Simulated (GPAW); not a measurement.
# Ballistic transport through a W chain with one Na atom in line, cheap and dear, part 2 of 2

Aim: T(E), conductance and thermopower of a W chain with one Na atom in line, and what cheaper settings cost in accuracy.

GPAW 26.7.0; GPAW LCAO, PAW setups; Landauer transmission from Green's functions with principal layers (ASE), zero bias.

So far, transmission at the Fermi level (one spin): step 2 (double-zeta polarised basis, PBE, GPAW) 0.472; step 3 (basis szp(dzp), PBE, GPAW) 0.477; step 4 (basis sz(dzp), PBE, GPAW) 0.460; step 5 (LDA) 0.482.

## 8. Density threshold 0.001: conv = 0.001

The Hamiltonian is taken from the last density. The density threshold is one of the tests that end the cycle; the energy must settle too, so a loose value may not be the test that decides.

This step: GPAW LCAO, PAW setups; Landauer transmission from Green's functions with principal layers (ASE), zero bias (GPAW 26.7.0).

run.py reads:

```python
import json
import numpy as np
from ase import Atoms
from ase.transport.calculators import TransportCalculator
from gpaw import GPAW, FermiDirac
from gpaw.lcao.tools import get_lcao_hamiltonian
from scipy.linalg import eigh

# The junction with lead layers at both ends, along the third cell vector
device = Atoms(
    ['W', 'W', 'W', 'W', 'W', 'W', 'W', 'Na', 'W', 'W', 'W', 'W', 'W', 'W', 'W'],
    positions=[
        [4.50000, 4.50000, 1.12500],
        [4.50000, 4.50000, 3.37500],
        [4.50000, 4.50000, 5.62500],
        [4.50000, 4.50000, 7.87500],
        [4.50000, 4.50000, 10.12500],
        [4.50000, 4.50000, 12.37500],
        [4.50000, 4.50000, 14.62500],
        [4.50000, 4.50000, 17.27130],
        [4.50000, 4.50000, 19.91760],
        [4.50000, 4.50000, 22.16760],
        [4.50000, 4.50000, 24.41760],
        [4.50000, 4.50000, 26.66760],
        [4.50000, 4.50000, 28.91760],
        [4.50000, 4.50000, 31.16760],
        [4.50000, 4.50000, 33.41760]],
    cell=[[9.0, 0.0, 0.0], [0.0, 9.0, 0.0], [0.0, 0.0, 34.5426]],
    pbc=True)

# One principal layer of the lead: the first 5 atoms of the device
lead = Atoms(
    ['W', 'W', 'W', 'W', 'W'],
    positions=[
        [4.50000, 4.50000, 1.12500],
        [4.50000, 4.50000, 3.37500],
        [4.50000, 4.50000, 5.62500],
        [4.50000, 4.50000, 7.87500],
        [4.50000, 4.50000, 10.12500]],
    cell=[[9.0, 0.0, 0.0], [0.0, 9.0, 0.0], [0.0, 0.0, 11.25]],
    pbc=True)

settings = dict(mode='lcao', basis='dzp', xc='PBE', h=0.2,
                occupations=FermiDirac(0.1), maxiter=250,
                mixer=dict(beta=0.1, nmaxold=8, weight=100.0),
                convergence=dict(density=0.001))
energies = np.arange(-2, 2 + 1e-9, 0.05)
eta = 0.0001
n1, n2 = 1, 1
# k and -k transmit alike, so half of the mesh across the current serves
mesh = [(i, j) for i in range(n1) for j in range(n2) if (i, j) <= (-i % n1, -j % n2)]
weights = np.array([1 if (i, j) == (-i % n1, -j % n2) else 2 for i, j in mesh]) / (n1 * n2)

# [... helper functions left out ...]
fermi_lead = ground_state(lead, (1, 1, 10), 'lead.txt')
fermi_device = ground_state(device, (1, 1, 3), 'device.txt')
# [... loop over the mesh left out, but for ...]
        # Shift the lead onto the potential of the device's first layer
        shift = ((H[:, 0, 0] - H0[:, 0, 0]) / S0[0, 0]).real.mean()
# [...]
kT = 8.617333e-5 * 300
bias = [0.1, 0.2, 0.5, 1.0, 1.5, 2.0]
# [... integrals and printing left out ...]
```

On the command line:

```sh
OMP_NUM_THREADS=1 OPENBLAS_NUM_THREADS=1 python run.py
```

The log of the run:

```text
basis functions: device 423, principal layer 145
Fermi level: lead -2.6610 eV, device -2.5897 eV; lead shifted by -0.0108 eV
largest coupling past the next layer 7.88e-06 eV, largest misfit of the first layer 0.070 eV
  E-E_F (eV)   T (one spin)  [channel counts left out]
    -2.000    2.7608e-01
    -1.950    2.8609e-01
    -1.900    2.9443e-01
    -1.850    3.0111e-01
    -1.800    3.0618e-01
    -1.750    3.1052e-01
    -1.700    3.1143e-01
    -1.650    3.1180e-01
    -1.600    3.1074e-01
    -1.550    3.0842e-01
    -1.500    3.0513e-01
    -1.450    3.0130e-01
    -1.400    2.9738e-01
    -1.350    2.9387e-01
    -1.300    2.9123e-01
    -1.250    2.8991e-01
[...]
1.650    2.6190e+00
     1.700    7.1384e-01
     1.750    6.8509e-01
     1.800    6.8973e-01
     1.850    6.9426e-01
     1.900    6.9884e-01
     1.950    7.0365e-01
     2.000    7.0897e-01
conductance at 300 K: 0.4781 G0 a cell; thermopower -2.079 uV/K
current from the zero-bias T(E) at 0.1 V: 3.7054 uA
current from the zero-bias T(E) at 0.2 V: 7.4174 uA
current from the zero-bias T(E) at 0.5 V: 18.65 uA
current from the zero-bias T(E) at 1.0 V: 37.837 uA
current from the zero-bias T(E) at 1.5 V: 57.315 uA
current from the zero-bias T(E) at 2.0 V: 76.66 uA
```

Wall time 4.7 min (1 thread of Arm Neoverse N1, shared host); peak memory 1.4 GiB.

Numbers from this step:

```yaml
conductance: 0.4781 G₀
largest_coupling_past_the_next_principal_layer: 7.88e-6 eV
largest_misfit_of_the_first_principal_layer: 0.07029 eV
shift_that_aligns_the_lead: -0.01083 eV
transmission_at_the_fermi_level_one_spin: 0.4776
```

One spin. Table of transmission, zone mean by energy, zero at the Fermi level:

| energy (eV) | transmission, zone mean |
| --- | --- |
| -2.000 | 0.276 |
| -1.800 | 0.306 |
| -1.600 | 0.311 |
| -1.400 | 0.297 |
| -1.200 | 0.290 |
| -1.000 | 0.311 |
| -0.800 | 0.358 |
| -0.600 | 0.408 |
| -0.400 | 0.439 |
| -0.200 | 0.457 |
| 0.000 | 0.478 |
| 0.200 | 0.512 |
| 0.400 | 0.556 |
| 0.600 | 0.600 |
| 0.800 | 0.642 |
| 1.000 | 0.689 |
| 1.200 | 0.766 |
| 1.400 | 0.898 |
| 1.600 | 1.49 |
| 1.650 | 2.62 |
| 1.800 | 0.690 |
| 2.000 | 0.709 |

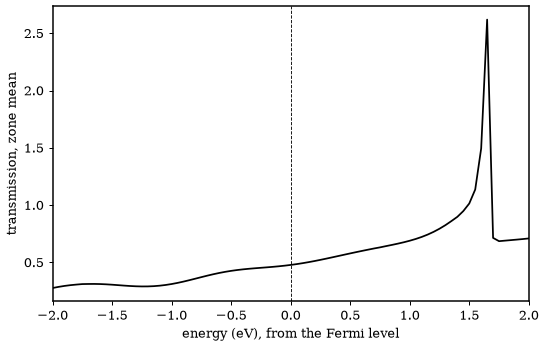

Transmission, zone mean against energy.

Not self-consistent under bias; the bias window is split evenly. Current through one cell, from the zero-bias transmission against bias:

| bias (V) | current through one cell, from the zero-bias transmission (μA) |
| --- | --- |
| 0.100 | 3.71 |
| 0.200 | 7.42 |
| 0.500 | 18.6 |
| 1.000 | 37.8 |
| 1.500 | 57.3 |
| 2.000 | 76.7 |

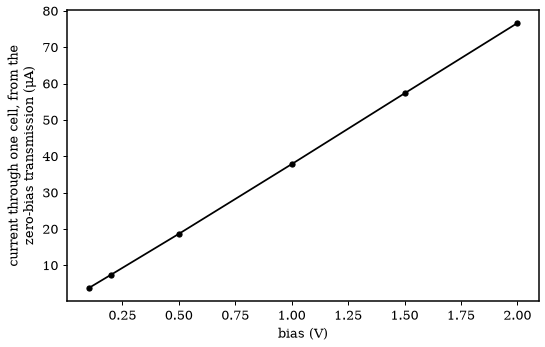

Current through one cell, from the zero-bias transmission, plotted against bias.

The transmission of the three most open eigenchannels by energy, zero at the Fermi level:

| energy (eV) | channel 1 | channel 2 | channel 3 |
| --- | --- | --- | --- |
| -2.000 | 0.275 | 4.7e-4 | 4.7e-4 |
| -1.500 | 0.303 | 0.00116 | 0.00116 |
| -1.000 | 0.306 | 0.00213 | 0.00213 |
| -0.500 | 0.418 | 0.00388 | 0.00388 |
| 0.000 | 0.459 | 0.00905 | 0.00905 |
| 0.500 | 0.543 | 0.0176 | 0.0176 |
| 1.000 | 0.609 | 0.0399 | 0.0399 |
| 1.500 | 0.658 | 0.178 | 0.178 |
| 2.000 | 0.709 | 3.0e-4 | 3.1e-8 |

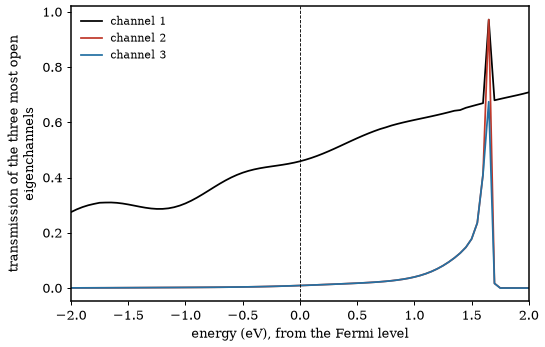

Transmission of the three most open eigenchannels against energy.

The conductance, 0.478 G₀, lies 1.1 % above that of the dzp run.

## 9. Another change of settings

A last run, with other settings again.

Edit run.py of step 8 so:

```diff
@@ -42,6 +42,6 @@
 
-settings = dict(mode='lcao', basis='dzp', xc='PBE', h=0.2,
-                occupations=FermiDirac(0.1), maxiter=250,
+settings = dict(mode='lcao', basis='cc-pVDZ', xc='PBE', h=0.2,
+                occupations=FermiDirac(0.1), maxiter=50,
                 mixer=dict(beta=0.1, nmaxold=8, weight=100.0),
-                convergence=dict(density=0.001))
+                convergence=dict(density=0.0001))
 energies = np.arange(-2, 2 + 1e-9, 0.05)
```

The log of the run:

```text
FileNotFoundError: Could not find required basis set file "W.cc-pVDZ.basis".
```

Wall time 1.2 s (1 thread); peak memory 0.1 GiB.

The program refused the input before any cycle.

The program's message: “FileNotFoundError: Could not find required basis set file "W.cc-pVDZ.basis".”

The change that led to it: basis = "cc-pVDZ".

## 10. Summary of results

```json
{
 "conductance": "0.473 G₀",
 "transmission at the Fermi level, mean of the spins": "0.472"
}
```

What this shows: In the dzp basis the junction conducts 0.473 G₀ at 300 K, with T = 0.472 a spin at the Fermi level; the sz basis reaches that conductance within 10 %. At the Fermi level the three most open eigenchannels pass 0.45, 0.0090 and 0.0090. Measured against the first run (dzp), the nearest curve is that of szp (r.m.s. 0.062) and the farthest that of dzp-LDA (0.23). Over the compared runs wall time goes from 161 s (sz) to 350 s (dzp-LDA), on a shared host. The geometry was built from estimated bond lengths and not relaxed, so the numbers describe this model structure. The run had no spin polarisation, so a magnetic state, which chains and small molecules with open shells often have, wasn't tested. Spin-orbit coupling is left out, which matters for the heavy atoms here. An evenly spaced straight chain is an idealisation: free chains tend to dimerise, zigzag or, where a band edge lies near the Fermi level, turn magnetic. The currents use the zero-bias T(E) throughout, which holds only while the bias is small against the distance to the nearest feature. The thermopower isn't quoted: it samples T(E) farther from the Fermi level than the conductance does, and the energy grid wasn't tested for it.

[Logs are printed without paths, hosts, clocks, repeated set-up lines and the standing remarks that a program may print on its own settings, such as how far it seeks lower states.]

[Hosts, paths, dates, database ids (printed as entryN), source tags and the programs' standing remarks are cut or masked in the printed files.]
